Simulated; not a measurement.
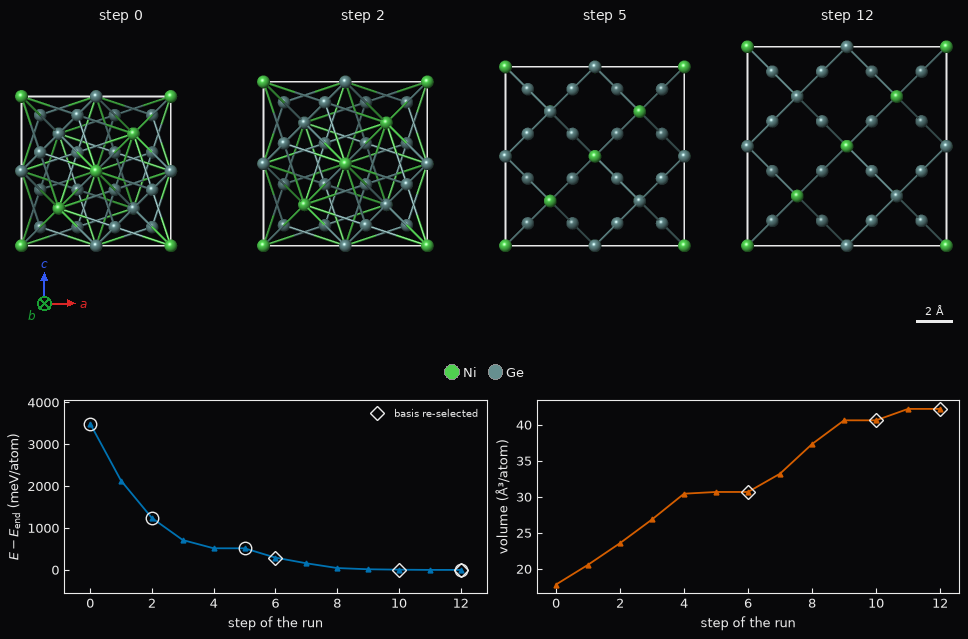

Frames of a relaxation of solid NiGe3 (a generated structure, set up in Fd-3m) (coarse preliminary run), marked on the history of the run. The picture is a ball-and-stick view of the conventional cell (4 times the calculation's cell), seen along the b axis. Lengths and directions refer to the drawn axes.

Method: DFT PBE, scalar-relativistic, plane waves, PAW.

The input:
```yaml
crystal:
  lattice:
    - [0.0, 4.14789188, 4.14789188]
    - [4.14789188, 0.0, 4.14789188]
    - [4.14789188, 4.14789188, 0.0]
  atoms:
    - { symbol: Ni, position: [0.0, 0.0, 0.0], spin: 2.0 }
    - { symbol: Ni, position: [0.25, 0.25, 0.25], spin: 2.0 }
    - { symbol: Ge, position: [0.625, 0.625, 0.625] }
    - { symbol: Ge, position: [0.625, 0.625, 0.125] }
    - { symbol: Ge, position: [0.625, 0.125, 0.625] }
    - { symbol: Ge, position: [0.125, 0.625, 0.625] }
    - { symbol: Ge, position: [0.75, 0.75, 0.75] }
    - { symbol: Ge, position: [0.5, 0.5, 0.5] }
basis:
  ecutwfc: 420
kpoints:
  mp_grid: { grid: [4, 4, 4] }
hamiltonian:
  xc: pbe
scf:
  occupations: { method: gaussian, width: 0.1 }
  lower_state_search: "off"
output:
  forces: true
  stress: true
  eigenvalues: true
  populations: true
magnetization:
  spin_polarized: true
relax:
  adjacent_minimum: "off"
  f_tol: 0.04
  max_steps: 70
  cell: { stress_tol: 0.4 }
```

Run as
```bash
dft run input.yaml --threads 1 --pin off --max-ram 2560MiB --backend cpu --events-out ev --progress --plain --runs-dir out
```

Q: What happens along the run?

A: Over 9 accepted moves (12 points after the start) the energy falls by 3497 meV per atom. All forces vanish by symmetry, so only the cell relaxes. The pressure goes from 101.53 to 0.25 GPa. At 3 points the geometry stayed and the basis and grid were re-selected for the new cell (energy shift of 222 meV per atom at most each time). No atom moves by more than 0.005 Å relative to the cell. The volume changes by +136.6 %, with a = b = c 8.296 → 11.054 Å (+33.3 %). Among the contacts that change: Ni1–Ge7 3.592 → 4.787 Å, Ni1–Ge3 3.439 → 4.583 Å, Ge3–Ge7 1.796 → 2.393 Å. The space group stays Fd-3m (No. 227). The run took 6.4 min on 1 thread of Arm Neoverse V1, on a shared host, peak memory 0.82 GiB. Energy changes below include the shifts from bases selected anew. From step 0 to 2: volume +32.2 %, energy −2256 meV per atom. From step 2 to 5: volume +30.1 %, energy −725 meV per atom. From step 5 to 12: volume +37.6 %, energy −516 meV per atom.

```json
{"step": "0", "E − E(0), meV/atom": "0.00", "pressure, GPa": "101.53", "volume, Å³/atom": "17.841", "note": ""}
{"step": "1", "E − E(0), meV/atom": "-1362.94", "pressure, GPa": "61.72", "volume, Å³/atom": "20.580", "note": ""}
{"step": "2", "E − E(0), meV/atom": "-2255.86", "pressure, GPa": "35.65", "volume, Å³/atom": "23.585", "note": ""}
{"step": "3", "E − E(0), meV/atom": "-2783.07", "pressure, GPa": "17.03", "volume, Å³/atom": "26.870", "note": ""}
{"step": "4", "E − E(0), meV/atom": "-2979.95", "pressure, GPa": "0.95", "volume, Å³/atom": "30.446", "note": ""}
{"step": "5", "E − E(0), meV/atom": "-2980.53", "pressure, GPa": "-0.11", "volume, Å³/atom": "30.688", "note": ""}
{"step": "6", "E − E(0), meV/atom": "-3203.02", "pressure, GPa": "10.73", "volume, Å³/atom": "30.688", "note": "same geometry, new basis"}
{"step": "7", "E − E(0), meV/atom": "-3338.13", "pressure, GPa": "6.71", "volume, Å³/atom": "33.223", "note": ""}
{"step": "8", "E − E(0), meV/atom": "-3452.17", "pressure, GPa": "2.66", "volume, Å³/atom": "37.331", "note": ""}
{"step": "9", "E − E(0), meV/atom": "-3481.19", "pressure, GPa": "0.36", "volume, Å³/atom": "40.627", "note": ""}
{"step": "10", "E − E(0), meV/atom": "-3491.17", "pressure, GPa": "0.89", "volume, Å³/atom": "40.627", "note": "same geometry, new basis"}
{"step": "11", "E − E(0), meV/atom": "-3496.48", "pressure, GPa": "0.26", "volume, Å³/atom": "42.213", "note": ""}
{"step": "12", "E − E(0), meV/atom": "-3496.66", "pressure, GPa": "0.25", "volume, Å³/atom": "42.213", "note": "same geometry, new basis"}
```
